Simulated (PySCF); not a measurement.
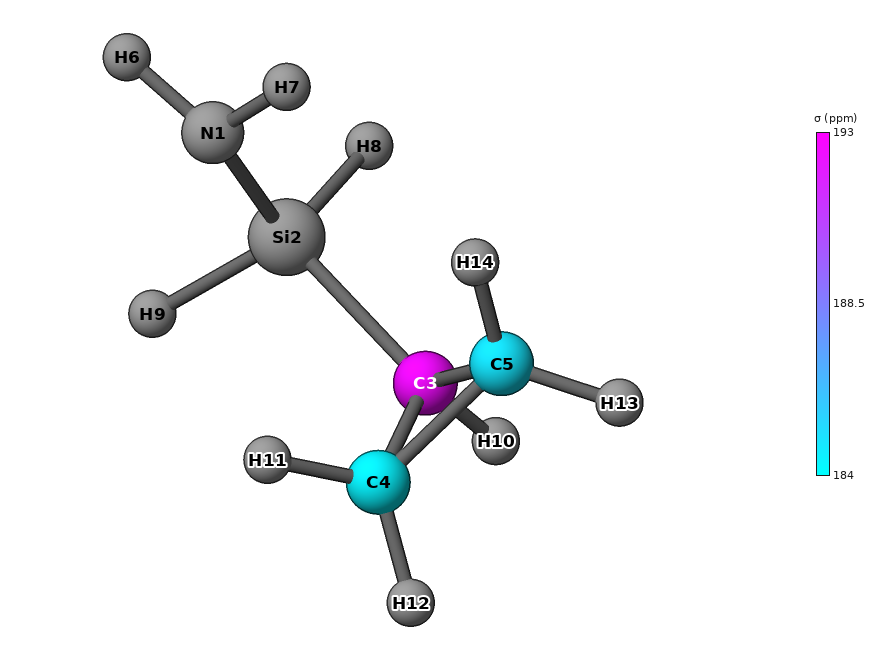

Atoms are coloured by their isotropic NMR shieldings (C only, the others grey). Geometry: an image of a reaction path computed with GFN2-xTB, not a minimum. Properties computed with GIAO PBE0/pcSseg-1 NMR shielding, non-relativistic, gas phase (PySCF 2.14.0).

List the isotropic NMR shieldings of the C atoms.

```json
{"atom": "C3", "σ (ppm)": "192.5"}
{"atom": "C4", "σ (ppm)": "184.4"}
{"atom": "C5", "σ (ppm)": "184.9"}
```

Cost: the PBE0/pcSseg-1 NMR shielding run behind this (14 atoms in its input) took 7.3 s of wall time on one thread of Intel Xeon 6975P-C, with a peak memory of 0.69 GiB. The host was shared with other jobs, which can slow a run.
